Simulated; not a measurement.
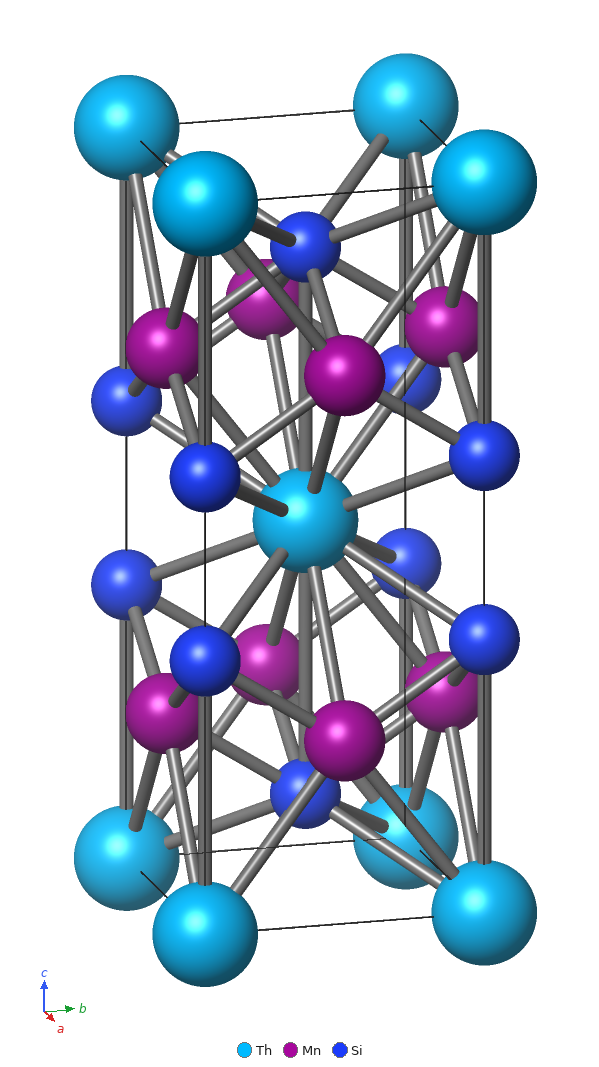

The image is a ball-and-stick drawing of a crystal, viewed slightly off an axis. The parallelepiped is the conventional unit cell.

Bonds shown: Mn–Si up to 3.12 Å, Mn–Th up to 3.72 Å, Si–Th up to 4.08 Å (cut-off distances).

> What ratio of elements does the structure have?

ThMn2Si2. The cell holds 2 Th, 4 Mn, 4 Si, counting shared atoms by their share.

> State the lattice type.

Body-centred tetragonal.

> Determine the space group.

I4/mmm (No. 139), with Th on 2a, Mn on 4d and Si on 4e.

> Identify the structure type.

ThCr₂Si₂ type.

Its origin is a structure type known for this compound. Earlier steps of the study may have refined or changed the cell and positions. The program was used for an electronic-structure calculation on it.

At this level of theory the cell isn't at rest (stretched, at -17 GPa), so its distances can differ from those at equilibrium, the more so the softer the solid.

Run time: a run of the PBEsol single point behind this (5 atoms in its input) took 7.5 s (wall time) on 4 threads of Arm Neoverse V1, with a peak memory of 0.55 GiB. The host was shared, so the time is rough. The program was a development build.
